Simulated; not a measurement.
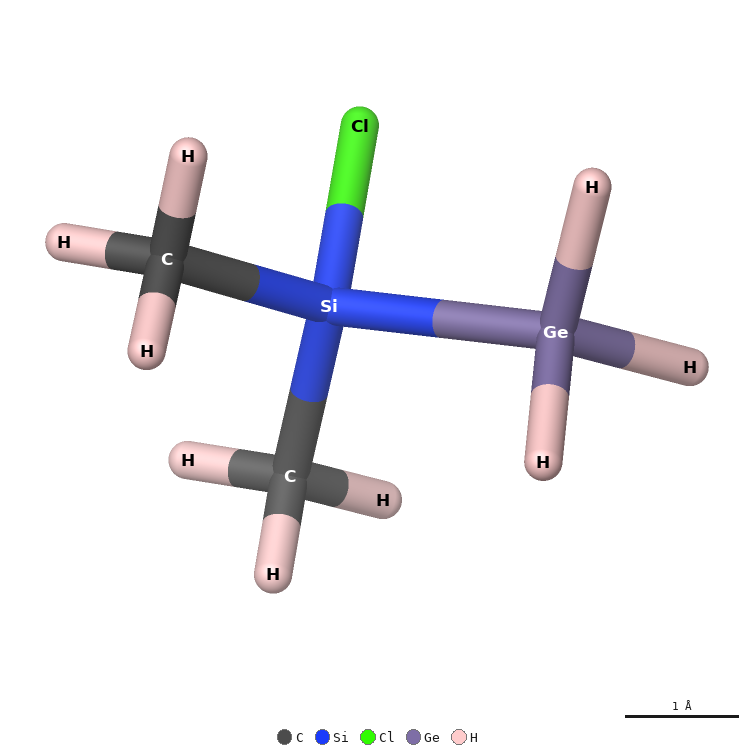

The structure as it stands in the input.

Input file:

```yaml
crystal:
  periodic: [false, false, false]
  atoms:
    - {symbol: C, position_ang: [-1.775685, 0.530905, 0.290462]}
    - {symbol: Si, position_ang: [-0.000356, 0.410889, -0.264979]}
    - {symbol: C, position_ang: [1.171121, 1.019213, 1.051204]}
    - {symbol: Cl, position_ang: [0.225636, 1.635370, -1.928565]}
    - {symbol: Ge, position_ang: [0.546350, -1.799476, -0.964006]}
    - {symbol: H, position_ang: [-1.942868, -0.105930, 1.163776]}
    - {symbol: H, position_ang: [-2.020772, 1.560715, 0.562753]}
    - {symbol: H, position_ang: [-2.457590, 0.213947, -0.500916]}
    - {symbol: H, position_ang: [0.934060, 2.050495, 1.325028]}
    - {symbol: H, position_ang: [2.205412, 0.985913, 0.703545]}
    - {symbol: H, position_ang: [1.089391, 0.396955, 1.946921]}
    - {symbol: H, position_ang: [0.435187, -2.786223, 0.215591]}
    - {symbol: H, position_ang: [1.986016, -1.864981, -1.501119]}
    - {symbol: H, position_ang: [-0.408902, -2.276992, -2.070896]}
basis:
  gaussian: {orbitals: def2-SVP}
hamiltonian: {xc: {name: BLYP}}
md: {timestep: 0.5 fs, n_steps: 20, ensemble: nvt_nose_hoover, temperature: 1500, initial_velocities: maxwell_boltzmann, seed: 173}
```

It was started with:

```sh
dft run in.yaml --threads 4 --pin off --events-out ev --progress --plain --max-ram 11315MiB
```

Result (its end):

```
mean field -79124.06881715 eV, -2907.7558968102 hartree, gradient 2.4e-5 eV, S^2 0.000000; 1 other end points of the search recorded, 0 dependent functions left out
the calculation of the forces begins
reference -79124.06922462 eV, -2907.7559117843 hartree; 42, 42 occupied and 99, 99 virtual orbitals, 1580 factors
md step    20: t =    10.00 fs  T =   614.2 K  F+E_penalty+E_count = -79124.06881715 eV  E_kin = 0.952687 eV  conserved = -79123.11900124 eV  (29 SCF iters)
Total energy: -79124.06922462 eV, -2907.7559117843 hartree
Atom 0 at    -1.837328     0.564500     0.336975 Å, force     0.459892    -2.529581    -0.036381 eV/Å
Atom 1 at    -0.067438     0.354405    -0.264998 Å, force     0.761705     1.459017     0.225205 eV/Å
Atom 2 at     1.183547     1.122221     1.107476 Å, force    -0.898811     0.775095    -1.331296 eV/Å
Atom 3 at     0.279748     1.635977    -1.947887 Å, force    -0.066478    -0.213645     0.106959 eV/Å
Atom 4 at     0.543370    -1.806083    -0.966371 Å, force     1.177419    -1.090010    -2.393464 eV/Å
Atom 5 at    -1.850736    -0.234303     1.111563 Å, force    -0.224769    -0.264946     0.128213 eV/Å
Atom 6 at    -1.774206     1.411072     0.938347 Å, force    -0.295784     2.479701     1.186206 eV/Å
Atom 7 at    -2.791610     0.462975    -0.192471 Å, force     0.085488     0.174195    -0.612935 eV/Å
Atom 8 at     0.820094     2.241263     1.229595 Å, force     0.705291    -1.838378     0.165396 eV/Å
Atom 9 at     2.159500     1.134333     0.535828 Å, force    -0.438838     0.074834     0.631023 eV/Å
Atom 10 at     1.274902     0.534666     2.057524 Å, force    -0.091396     0.457961    -0.308145 eV/Å
Atom 11 at     0.921261    -2.849279     0.167610 Å, force    -0.749651    -0.025473    -0.346674 eV/Å
Atom 12 at     1.879330    -1.996315    -1.855301 Å, force     0.155856     0.750394     0.864839 eV/Å
Atom 13 at    -0.051451    -2.129746    -2.522261 Å, force    -0.579924    -0.209167     1.721054 eV/Å
Dipole moment:    -0.239752    -0.025572     0.533921 e Å
```

The calculation finished and met its thresholds.

Time and hardware: the run behind this (14 atoms in its input) took 38 s (wall time) on 4 threads of Intel Xeon Platinum 8375C. The host was shared, so the time is rough. The program was a development build.
